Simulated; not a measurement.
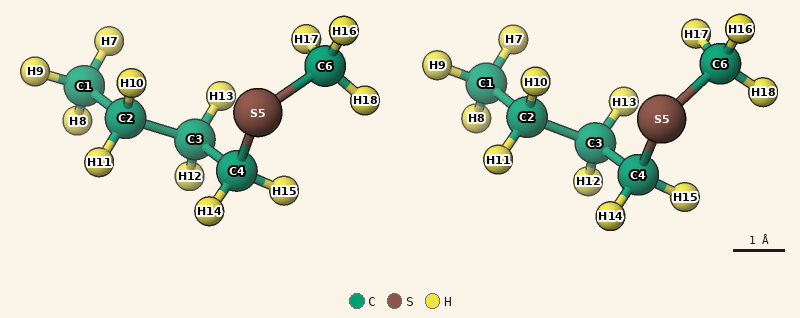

Two geometries of C₅H₁₂S (coarse preliminary run), drawn at one scale. One is the start of a relaxation, the other its converged end. The picture is a ball-and-stick view, seen at a tilt.

Method: RKS PBE-D4/def2-SVP. Settings: force threshold 0.03 eV/Å; at most 200 steps.

Which one is relaxed?

The right one is the relaxed one. The start comes from a force field. The atom that moves furthest after the best rigid fit is H17 (0.24 Å). Largest moves by element: H 0.24 Å, S 0.16 Å, C 0.11 Å. Near-neighbour distances that change, for instance: C1–H7 1.088 → 1.111 Å, C6–H16 1.085 → 1.107 Å, C4–S5 1.825 → 1.833 Å, C1–C2 1.523 → 1.528 Å. Bond angles that change, for instance: S5–C6–H17 110.1° → 112.4°, H12–C3–H13 107.5° → 105.2°, H14–C4–H15 109.0° → 106.8°. The energy falls by 0.127 eV in 7 geometry steps. The largest force component goes from 0.8 to 0.017 eV/Å.

Run time: the run behind this (18 atoms in its input) took 22 s (wall time) on 2 threads of AMD EPYC 7R13. The command was `dft run in.yaml --threads 2 --pin off --events-out ev --progress --plain --max-ram 31744MiB --backend cpu`. The host was shared with other jobs. The program was a development build.
